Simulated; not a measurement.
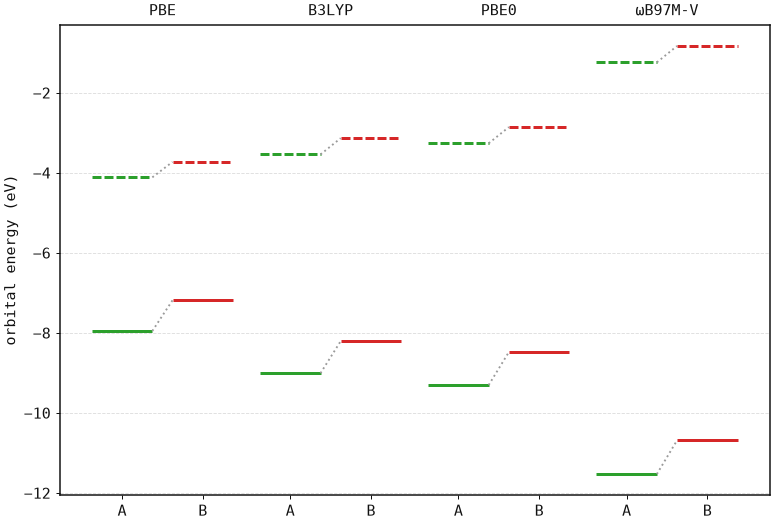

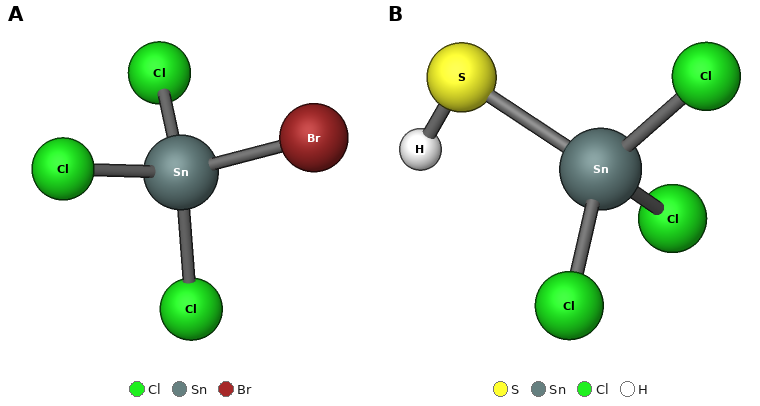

One change: A, SnBrCl₃ (SMILES [Cl][Sn]([Cl])([Cl])[Br]), becomes B, SnHSCl₃ (SMILES [SH][Sn]([Cl])([Cl])[Cl]). Br on Sn is replaced by SH. HOMO (solid) and LUMO (dashed) computed in def2-TZVPP at PBE0-D4/def2-TZVP geometries, both minima by their frequencies, gas phase.

What does the change do to HOMO and LUMO?

Answer. PBE: the HOMO rises by 0.77 eV, the LUMO rises by 0.39 eV, and the separation goes from 3.84 to 3.46 eV. B3LYP: the HOMO rises by 0.80 eV, the LUMO rises by 0.41 eV, and the separation goes from 5.47 to 5.07 eV. PBE0: the HOMO rises by 0.82 eV, the LUMO rises by 0.41 eV, and the separation goes from 6.04 to 5.62 eV. ωB97M-V: the HOMO rises by 0.84 eV, the LUMO rises by 0.41 eV, and the separation goes from 10.29 to 9.85 eV.

Do the functionals agree on the effect?

Answer. They agree on the direction for both levels; the HOMO shift lies between 0.77 and 0.84 eV and the LUMO shift between 0.39 and 0.41 eV, while the separations themselves differ by up to 6.4 eV between functionals.

Caveats: core potentials past krypton; spin-orbit coupling is left out, and with Sn it can shift these values.
